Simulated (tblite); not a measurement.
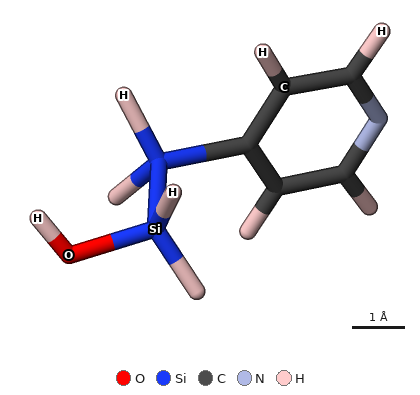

*The starting structure (stick view, seen at a tilt).*

# C5H9NOSi2: geometry relaxation

C5H9NOSi2, computed with GFN2-xTB geometry optimisation, gas phase (tblite 0.8.0).

It belongs to a series of runs on one base structure; here: H replaced by OH.

**Input**
```
{"job": {"kind": "relax", "xc": "GFN2-xTB", "basis": "xTB"}, "charge": 0, "multiplicity": 1}
O      4.095200    -0.345200    -0.445200
Si     2.585400     0.383000     0.048800
Si     1.063200    -1.207900    -0.118400
C     -0.673500    -0.587100    -0.040500
C     -1.316400    -0.478300     1.191400
C     -2.634900    -0.009800     1.213600
N     -3.254100     0.322800     0.069800
C     -2.637300     0.215800    -1.117800
C     -1.323200    -0.255900    -1.196000
H      4.429200    -0.993600     0.189000
H      2.784800     0.873600     1.415000
H      2.289500     1.440400    -0.918300
H      1.279200    -2.198300     0.962000
H      1.316300    -1.927200    -1.394700
H     -0.829200    -0.730200     2.131500
H     -3.169800     0.098600     2.158300
H     -3.192700     0.494500    -2.022000
H     -0.820600    -0.353700    -2.138300
```

The first line tells a small driver script what to run in tblite; the rest is the geometry in Å.

Run on 1 CPU thread, shared host.

Run as:
```bash
OMP_NUM_THREADS=1 python <driver script> task.json out
```

**Log**
```
step      E/eV     max force
  0    -700.38739    2.747
  1    -700.61588    1.203
  2    -700.69534    0.817
  3    -700.72294    0.483
  4    -700.77901    0.383
  5    -700.79738    0.330
  6    -700.81535    0.273
  7    -700.83236    0.356
  8    -700.84720    0.245
  9    -700.85798    0.254
 10    -700.86609    0.232
 11    -700.87149    0.178
 12    -700.87474    0.129
 13    -700.87722    0.131
 14    -700.87966    0.108
 15    -700.88156    0.098
 16    -700.88256    0.079
 17    -700.88323    0.069
 18    -700.88408    0.065
 19    -700.88509    0.104
 20    -700.88590    0.067
 21    -700.88638    0.061
 22    -700.88676    0.056
 23    -700.88723    0.071
 24    -700.88774    0.081
 25    -700.88808    0.039
 26    -700.88825    0.021
 27    -700.88834    0.022
 28    -700.88843    0.029
 29    -700.88852    0.027
 30    -700.88861    0.020
 31    -700.88868    0.018
 32    -700.88875    0.019
 33    -700.88883    0.024
 34    -700.88892    0.023
 35    -700.88902    0.028
 36    -700.88915    0.029
 37    -700.88930    0.027
 38    -700.88944    0.025
 39    -700.88953    0.025
 40    -700.88960    0.023
 41    -700.88967    0.020
 42    -700.88976    0.025
 43    -700.88988    0.025
 44    -700.89001    0.023
 45    -700.89010    0.018
 46    -700.89016    0.016
 47    -700.89020    0.016
 48    -700.89024    0.014
 49    -700.89029    0.019
 50    -700.89034    0.018
 51    -700.89039    0.017
 52    -700.89046    0.016
 53    -700.89052    0.015
 54    -700.89057    0.017
 55    -700.89062    0.021
 56    -700.89068    0.020
 57    -700.89074    0.018
 58    -700.89079    0.018
 59    -700.89083    0.017
 60    -700.89088    0.017
 61    -700.89092    0.018
 62    -700.89097    0.016
 63    -700.89101    0.015
 64    -700.89105    0.017
 65    -700.89110    0.019
 66    -700.89117    0.019
 67    -700.89123    0.016
 68    -700.89127    0.015
 69    -700.89129    0.013
 70    -700.89131    0.011
 71    -700.89134    0.015
 72    -700.89138    0.014
 73    -700.89142    0.013
 74    -700.89145    0.013
 75    -700.89148    0.015
 76    -700.89151    0.016
 77    -700.89155    0.018
 78    -700.89160    0.017
 79    -700.89164    0.012
 80    -700.89167    0.009
```

**Trajectory as extended XYZ (Å, eV, eV/Å), 12 of the 81 frames kept, from step=0 to step=80**
```
18
Properties=species:S:1:pos:R:3:forces:R:3 step=0 energy=-700.38739
O     4.0952   -0.3452   -0.4452   -1.7530   0.6830   1.0960
Si    2.5854    0.3830    0.0488    2.6860   0.2310  -0.5250
Si    1.0632   -1.2079   -0.1184    0.2240  -1.7190  -0.1970
C    -0.6735   -0.5871   -0.0405    0.2050  -0.4230   1.0270
C    -1.3164   -0.4783    1.1914   -0.8350   0.3740   0.1930
C    -2.6349   -0.0098    1.2136    0.6380  -0.0520  -1.2120
N    -3.2541    0.3228    0.0698   -0.0310   0.0200  -0.1080
C    -2.6373    0.2158   -1.1178    0.1940  -0.2200   1.0520
C    -1.3232   -0.2559   -1.1960   -1.2550   0.5670  -0.4660
H     4.4292   -0.9936    0.1890   -0.1060   0.3990  -0.4900
H     2.7848    0.8736    1.4150    0.0830   0.1690  -0.0520
H     2.2895    1.4404   -0.9183    0.3700   0.0970   0.0910
H     1.2792   -2.1983    0.9620   -0.2120  -0.0580  -0.1000
H     1.3163   -1.9272   -1.3947   -0.3010  -0.0180   0.2100
H    -0.8292   -0.7302    2.1315    0.0130  -0.0110  -0.3590
H    -3.1698    0.0986    2.1583   -0.0520   0.0380  -0.5100
H    -3.1927    0.4945   -2.0220    0.0890  -0.0780   0.6220
H    -0.8206   -0.3537   -2.1383    0.0420   0.0010  -0.2710
18
Properties=species:S:1:pos:R:3:forces:R:3 step=7 energy=-700.83236
O     4.0608   -0.2634   -0.3904    0.1620   0.0100   0.0680
Si    2.6397    0.4029    0.0559    0.0520   0.0160  -0.0030
Si    1.1169   -1.2978   -0.1123   -0.1630  -0.0270   0.0050
C    -0.6454   -0.6419   -0.0291   -0.1060   0.1010  -0.0220
C    -1.3260   -0.4714    1.1680   -0.1680  -0.0120   0.1110
C    -2.6285    0.0061    1.1616    0.0450  -0.1060   0.3370
N    -3.2890    0.3332    0.0696    0.0500   0.0240  -0.0040
C    -2.6368    0.2119   -1.0703    0.0200  -0.0080  -0.1720
C    -1.3382   -0.2565   -1.1691   -0.0780  -0.0020  -0.2050
H     4.4468   -0.9648    0.1318    0.0090   0.1340  -0.1470
H     2.8103    0.9356    1.4117   -0.0410   0.1070   0.0210
H     2.4148    1.4772   -0.9101    0.1720  -0.0040   0.0580
H     1.2405   -2.2806    0.9794   -0.0280  -0.0980  -0.0730
H     1.2486   -1.9940   -1.4042   -0.0680  -0.1130   0.0940
H    -0.8491   -0.7290    2.0968    0.0340  -0.0450   0.1760
H    -3.1962    0.1159    2.0758    0.0710   0.0060   0.1310
H    -3.2060    0.4953   -1.9402   -0.0060   0.0440  -0.2390
H    -0.8720   -0.3372   -2.1364    0.0430  -0.0250  -0.1350
18
Properties=species:S:1:pos:R:3:forces:R:3 step=15 energy=-700.88156
O     4.0979   -0.2024   -0.3716    0.0630  -0.0420   0.0170
Si    2.6494    0.3997    0.0686    0.0280   0.0290  -0.0270
Si    1.0979   -1.3006   -0.1037    0.0040  -0.0420  -0.0150
C    -0.6666   -0.6410   -0.0319    0.0360   0.0250  -0.0150
C    -1.3397   -0.4843    1.1749   -0.0430   0.0100  -0.0080
C    -2.6370    0.0024    1.1709    0.0360  -0.0190   0.0890
N    -3.2871    0.3419    0.0710    0.0340  -0.0050   0.0230
C    -2.6466    0.2132   -1.0785    0.0220   0.0040  -0.0390
C    -1.3509   -0.2634   -1.1836   -0.0190  -0.0150   0.0010
H     4.4914   -0.9427    0.0802    0.0510   0.0190  -0.0330
H     2.7898    0.9837    1.4086   -0.0650  -0.0170   0.0650
H     2.5184    1.4892   -0.8917   -0.0160   0.0120  -0.0390
H     1.2085   -2.3324    0.9475   -0.0140   0.0310   0.0160
H     1.1946   -2.0582   -1.3639   -0.0090   0.0040  -0.0080
H    -0.8556   -0.7452    2.1055   -0.0370  -0.0100  -0.0190
H    -3.1869    0.1240    2.0956   -0.0240   0.0120   0.0060
H    -3.2061    0.5057   -1.9564   -0.0330   0.0170  -0.0500
H    -0.8800   -0.3484   -2.1531   -0.0150  -0.0140   0.0350
18
Properties=species:S:1:pos:R:3:forces:R:3 step=22 energy=-700.88676
O     4.1195   -0.1931   -0.3629    0.0190   0.0280   0.0120
Si    2.6634    0.4016    0.0649   -0.0260  -0.0450  -0.0200
Si    1.1024   -1.2967   -0.1084   -0.0350  -0.0310  -0.0060
C    -0.6650   -0.6360   -0.0314    0.0020  -0.0090   0.0050
C    -1.3423   -0.4856    1.1748   -0.0120  -0.0020  -0.0020
C    -2.6380    0.0043    1.1736    0.0200  -0.0010   0.0340
N    -3.2859    0.3497    0.0737    0.0250  -0.0040  -0.0060
C    -2.6493    0.2155   -1.0782    0.0250   0.0020  -0.0120
C    -1.3547   -0.2654   -1.1822    0.0090   0.0010   0.0010
H     4.5314   -0.9386    0.0632   -0.0080   0.0320   0.0010
H     2.7502    0.9713    1.4193   -0.0030  -0.0200  -0.0150
H     2.5282    1.4885   -0.9019    0.0170  -0.0240   0.0150
H     1.1959   -2.3230    0.9512    0.0070   0.0370   0.0010
H     1.1819   -2.0679   -1.3630    0.0030   0.0210   0.0090
H    -0.8642   -0.7583    2.1045   -0.0070   0.0070  -0.0010
H    -3.1900    0.1275    2.0976    0.0000  -0.0020  -0.0090
H    -3.2098    0.5086   -1.9570   -0.0080  -0.0010  -0.0060
H    -0.8823   -0.3609   -2.1494   -0.0270   0.0110  -0.0010
18
Properties=species:S:1:pos:R:3:forces:R:3 step=29 energy=-700.88852
O     4.1318   -0.1774   -0.3565    0.0000   0.0040  -0.0070
Si    2.6624    0.3907    0.0594   -0.0040  -0.0090  -0.0010
Si    1.0984   -1.3017   -0.1121   -0.0050  -0.0160  -0.0050
C    -0.6664   -0.6376   -0.0315   -0.0030  -0.0060  -0.0010
C    -1.3427   -0.4872    1.1755    0.0020   0.0000   0.0030
C    -2.6361    0.0067    1.1761   -0.0120   0.0060  -0.0230
N    -3.2820    0.3542    0.0754   -0.0140   0.0100  -0.0070
C    -2.6480    0.2191   -1.0776   -0.0050  -0.0070   0.0030
C    -1.3554   -0.2655   -1.1821    0.0050   0.0050   0.0000
H     4.5470   -0.9257    0.0600    0.0060   0.0080   0.0160
H     2.7321    0.9544    1.4159    0.0000  -0.0050   0.0130
H     2.5368    1.4795   -0.9028   -0.0060   0.0110  -0.0150
H     1.1941   -2.3118    0.9606    0.0050  -0.0010  -0.0040
H     1.1774   -2.0695   -1.3672   -0.0020  -0.0080   0.0080
H    -0.8674   -0.7623    2.1054    0.0150  -0.0020   0.0050
H    -3.1918    0.1291    2.0976    0.0120   0.0000   0.0060
H    -3.2109    0.5088   -1.9567    0.0040   0.0060   0.0130
H    -0.8879   -0.3622   -2.1510    0.0020   0.0040  -0.0060
18
Properties=species:S:1:pos:R:3:forces:R:3 step=36 energy=-700.88915
O     4.1333   -0.1715   -0.3577   -0.0210   0.0000   0.0000
Si    2.6587    0.3877    0.0546   -0.0020  -0.0100   0.0100
Si    1.0956   -1.3092   -0.1152    0.0240   0.0100  -0.0060
C    -0.6686   -0.6420   -0.0333    0.0080   0.0010  -0.0200
C    -1.3434   -0.4885    1.1739    0.0280  -0.0040  -0.0050
C    -2.6353    0.0087    1.1756    0.0030  -0.0030  -0.0120
N    -3.2825    0.3565    0.0755   -0.0010   0.0030   0.0130
C    -2.6487    0.2206   -1.0776   -0.0080   0.0150   0.0120
C    -1.3566   -0.2651   -1.1830   -0.0070  -0.0010  -0.0060
H     4.5566   -0.9066    0.0741    0.0070   0.0070   0.0090
H     2.7251    0.9396    1.4183   -0.0050   0.0010  -0.0250
H     2.5331    1.4774   -0.9084   -0.0070  -0.0040   0.0130
H     1.1987   -2.3127    0.9628   -0.0060  -0.0030  -0.0040
H     1.1735   -2.0831   -1.3663   -0.0050  -0.0060   0.0070
H    -0.8637   -0.7613    2.1021   -0.0030  -0.0070   0.0140
H    -3.1839    0.1325    2.1008   -0.0200   0.0100  -0.0020
H    -3.2109    0.5163   -1.9553    0.0070  -0.0050   0.0090
H    -0.8898   -0.3579   -2.1525    0.0070  -0.0050  -0.0080
18
Properties=species:S:1:pos:R:3:forces:R:3 step=44 energy=-700.89001
O     4.1294   -0.1701   -0.3623   -0.0120   0.0010   0.0110
Si    2.6507    0.3787    0.0491    0.0050   0.0130   0.0120
Si    1.0941   -1.3217   -0.1230    0.0090   0.0180   0.0020
C    -0.6667   -0.6445   -0.0396   -0.0080  -0.0120   0.0040
C    -1.3368   -0.4900    1.1706   -0.0010  -0.0060   0.0010
C    -2.6277    0.0110    1.1771    0.0010   0.0220  -0.0080
N    -3.2770    0.3646    0.0803    0.0090  -0.0090  -0.0110
C    -2.6476    0.2273   -1.0750    0.0120   0.0130  -0.0080
C    -1.3577   -0.2638   -1.1866    0.0060   0.0000   0.0060
H     4.5765   -0.8705    0.1023    0.0010   0.0050  -0.0030
H     2.7102    0.9294    1.4137   -0.0010  -0.0020  -0.0210
H     2.5179    1.4739   -0.9064   -0.0060  -0.0080   0.0000
H     1.1985   -2.3168    0.9612   -0.0110  -0.0150   0.0130
H     1.1655   -2.1096   -1.3643   -0.0020  -0.0020  -0.0160
H    -0.8573   -0.7664    2.0984    0.0010  -0.0030  -0.0070
H    -3.1770    0.1397    2.1012    0.0080  -0.0090   0.0160
H    -3.2104    0.5269   -1.9505   -0.0030  -0.0010   0.0010
H    -0.8934   -0.3565   -2.1578   -0.0080  -0.0050   0.0050
18
Properties=species:S:1:pos:R:3:forces:R:3 step=51 energy=-700.89039
O     4.1257   -0.1685   -0.3608    0.0040   0.0040   0.0010
Si    2.6448    0.3756    0.0476    0.0040   0.0050   0.0040
Si    1.0938   -1.3298   -0.1253   -0.0130   0.0100   0.0050
C    -0.6661   -0.6497   -0.0421   -0.0020   0.0140   0.0020
C    -1.3336   -0.4916    1.1691   -0.0020  -0.0060  -0.0020
C    -2.6220    0.0162    1.1778    0.0050  -0.0100  -0.0010
N    -3.2717    0.3715    0.0816    0.0120   0.0040   0.0030
C    -2.6438    0.2340   -1.0746    0.0010  -0.0120   0.0030
C    -1.3562   -0.2633   -1.1877   -0.0050  -0.0090   0.0010
H     4.5865   -0.8521    0.1153   -0.0090   0.0040  -0.0010
H     2.7025    0.9305    1.4094   -0.0050   0.0010   0.0000
H     2.5063    1.4703   -0.9078   -0.0030  -0.0110  -0.0060
H     1.1901   -2.3232    0.9620   -0.0010  -0.0120   0.0020
H     1.1615   -2.1174   -1.3673    0.0060  -0.0010  -0.0070
H    -0.8540   -0.7724    2.0956   -0.0040   0.0010  -0.0080
H    -3.1686    0.1402    2.1050    0.0040   0.0090  -0.0120
H    -3.2089    0.5317   -1.9496    0.0090   0.0070   0.0100
H    -0.8951   -0.3605   -2.1601   -0.0020   0.0010   0.0070
18
Properties=species:S:1:pos:R:3:forces:R:3 step=58 energy=-700.89079
O     4.1232   -0.1598   -0.3571    0.0060   0.0020  -0.0010
Si    2.6376    0.3730    0.0479   -0.0040   0.0010  -0.0080
Si    1.0933   -1.3380   -0.1251   -0.0070  -0.0100   0.0010
C    -0.6644   -0.6544   -0.0442   -0.0070  -0.0170   0.0020
C    -1.3303   -0.4973    1.1676   -0.0020   0.0120   0.0020
C    -2.6150    0.0190    1.1787    0.0050  -0.0040   0.0150
N    -3.2630    0.3816    0.0842   -0.0020  -0.0020   0.0060
C    -2.6390    0.2377   -1.0731    0.0010   0.0060   0.0020
C    -1.3554   -0.2682   -1.1889    0.0020   0.0120   0.0000
H     4.5910   -0.8315    0.1285    0.0030  -0.0080   0.0020
H     2.6903    0.9338    1.4066   -0.0060   0.0090   0.0090
H     2.4904    1.4577   -0.9173   -0.0040   0.0010  -0.0020
H     1.1783   -2.3364    0.9596    0.0120   0.0000  -0.0110
H     1.1618   -2.1197   -1.3712    0.0090  -0.0030   0.0000
H    -0.8504   -0.7810    2.0929   -0.0030  -0.0010  -0.0010
H    -3.1581    0.1480    2.1069   -0.0040   0.0050  -0.0060
H    -3.2025    0.5435   -1.9457   -0.0010   0.0010  -0.0080
H    -0.8966   -0.3664   -2.1620    0.0030  -0.0040   0.0000
18
Properties=species:S:1:pos:R:3:forces:R:3 step=65 energy=-700.89110
O     4.1217   -0.1515   -0.3509   -0.0030  -0.0030   0.0050
Si    2.6303    0.3704    0.0475   -0.0130  -0.0020  -0.0110
Si    1.0917   -1.3475   -0.1274    0.0120  -0.0150   0.0010
C    -0.6662   -0.6638   -0.0452    0.0150   0.0060   0.0090
C    -1.3280   -0.5002    1.1680   -0.0090  -0.0030   0.0020
C    -2.6096    0.0236    1.1808   -0.0010  -0.0020   0.0090
N    -3.2569    0.3892    0.0870    0.0000   0.0140   0.0000
C    -2.6345    0.2445   -1.0709   -0.0020  -0.0060  -0.0040
C    -1.3544   -0.2695   -1.1886    0.0030  -0.0090   0.0010
H     4.5939   -0.8171    0.1390   -0.0010  -0.0040  -0.0010
H     2.6746    0.9401    1.4030   -0.0060   0.0040   0.0030
H     2.4751    1.4467   -0.9261    0.0020   0.0030   0.0020
H     1.1785   -2.3509    0.9528    0.0090   0.0070  -0.0100
H     1.1688   -2.1250   -1.3758   -0.0020   0.0020   0.0030
H    -0.8478   -0.7883    2.0917   -0.0060   0.0040   0.0050
H    -3.1529    0.1584    2.1081    0.0080  -0.0050   0.0050
H    -3.1963    0.5544   -1.9429   -0.0080   0.0050  -0.0120
H    -0.8969   -0.3720   -2.1617    0.0020   0.0040  -0.0070
18
Properties=species:S:1:pos:R:3:forces:R:3 step=73 energy=-700.89142
O     4.1169   -0.1447   -0.3430   -0.0080   0.0080  -0.0010
Si    2.6196    0.3684    0.0447   -0.0050   0.0020  -0.0030
Si    1.0930   -1.3589   -0.1310   -0.0040  -0.0040  -0.0030
C    -0.6646   -0.6725   -0.0447    0.0020   0.0090   0.0000
C    -1.3258   -0.5041    1.1684   -0.0020  -0.0120   0.0020
C    -2.6034    0.0293    1.1824    0.0030   0.0080  -0.0030
N    -3.2481    0.4026    0.0894   -0.0050  -0.0100   0.0010
C    -2.6287    0.2500   -1.0693    0.0050   0.0110   0.0050
C    -1.3521   -0.2735   -1.1874   -0.0010  -0.0020  -0.0020
H     4.5922   -0.8048    0.1510    0.0010  -0.0100   0.0060
H     2.6500    0.9477    1.3969   -0.0020  -0.0010   0.0000
H     2.4611    1.4391   -0.9342    0.0040   0.0060  -0.0040
H     1.1879   -2.3659    0.9441    0.0010   0.0030   0.0010
H     1.1720   -2.1321   -1.3819   -0.0080   0.0030   0.0010
H    -0.8504   -0.7944    2.0939    0.0110  -0.0050   0.0000
H    -3.1428    0.1664    2.1115   -0.0020   0.0040  -0.0020
H    -3.1889    0.5652   -1.9411    0.0050  -0.0030   0.0020
H    -0.8966   -0.3762   -2.1615    0.0050  -0.0060  -0.0010
18
Properties=species:S:1:pos:R:3:forces:R:3 step=80 energy=-700.89167
O     4.1112   -0.1391   -0.3347   -0.0020   0.0030   0.0050
Si    2.6097    0.3711    0.0405    0.0040  -0.0010   0.0040
Si    1.0933   -1.3652   -0.1341    0.0010   0.0060  -0.0060
C    -0.6626   -0.6778   -0.0428   -0.0050  -0.0050  -0.0040
C    -1.3235   -0.5090    1.1704    0.0060   0.0040   0.0000
C    -2.5976    0.0326    1.1843   -0.0020   0.0020  -0.0060
N    -3.2403    0.4093    0.0912    0.0040   0.0020  -0.0020
C    -2.6213    0.2546   -1.0675   -0.0010  -0.0040  -0.0010
C    -1.3479   -0.2759   -1.1859   -0.0030  -0.0040   0.0000
H     4.5805   -0.8037    0.1595   -0.0020  -0.0020   0.0020
H     2.6268    0.9539    1.3920    0.0010  -0.0010  -0.0070
H     2.4570    1.4391   -0.9425    0.0000   0.0010  -0.0010
H     1.1979   -2.3737    0.9383   -0.0030   0.0010   0.0020
H     1.1649   -2.1338   -1.3879    0.0010  -0.0030  -0.0010
H    -0.8479   -0.8029    2.0946    0.0010  -0.0010   0.0020
H    -3.1367    0.1743    2.1128   -0.0020  -0.0030   0.0030
H    -3.1795    0.5714   -1.9401   -0.0010   0.0010   0.0070
H    -0.8930   -0.3837   -2.1599    0.0020   0.0040   0.0050
```

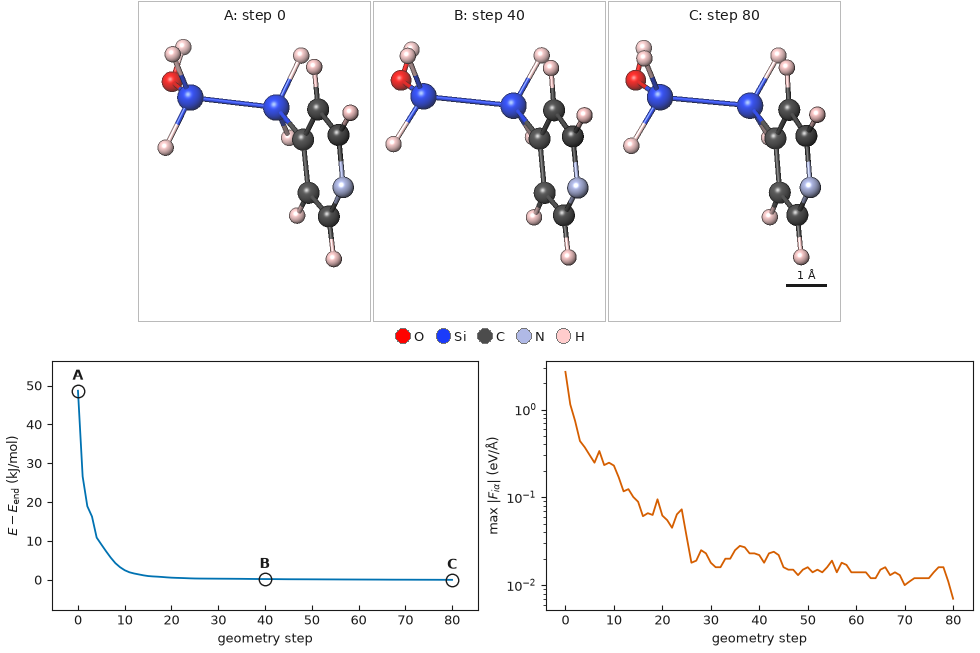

*Frames of the relaxation (ball-and-stick view, seen at a tilt) above the curves, on which the letters mark them (steps are counted from 0).*

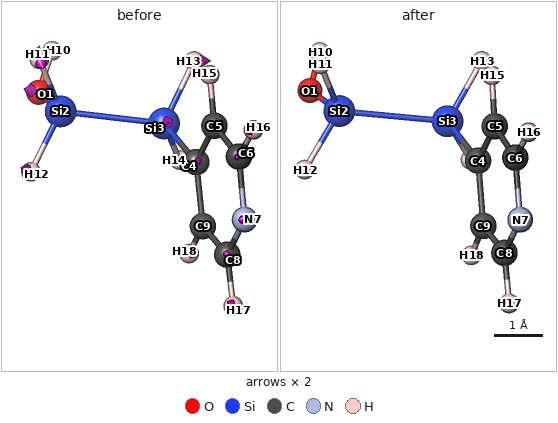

*Before (left) and after (right) the relaxation, at one scale (ball-and-stick view, seen at a tilt). The pink arrows give the displacements, magnified 2 times.*

The energy falls by 48.7 kJ/mol in 80 geometry steps. The largest force component goes from 2.7 to 0.007 eV/Å. H14 moves most after the best rigid fit: 0.26 Å. By element the largest moves are H 0.26 Å, O 0.24 Å, Si 0.16 Å, C 0.09 Å, N 0.09 Å. Distances before and after: O1–Si2 1.748 → 1.630 Å, Si2–Si3 2.208 → 2.312 Å, Si3–C4 1.846 → 1.888 Å, C4–C9 1.366 → 1.392 Å. Among the angles that change: Si2–O1–H10 113.1° → 123.6°, Si2–Si3–H14 107.2° → 115.1°, O1–Si2–H12 106.8° → 99.8°. (Atoms are counted from 1 in the order of the input.)

**Results in brief**

| quantity | value |
| --- | --- |
| outcome | converged |
| total energy | −700.8917 eV |
| wall time | 0.68 s |
| peak memory | 0.18 GiB |

Hardware: one thread of Arm Neoverse V1. The machine was shared with other jobs.
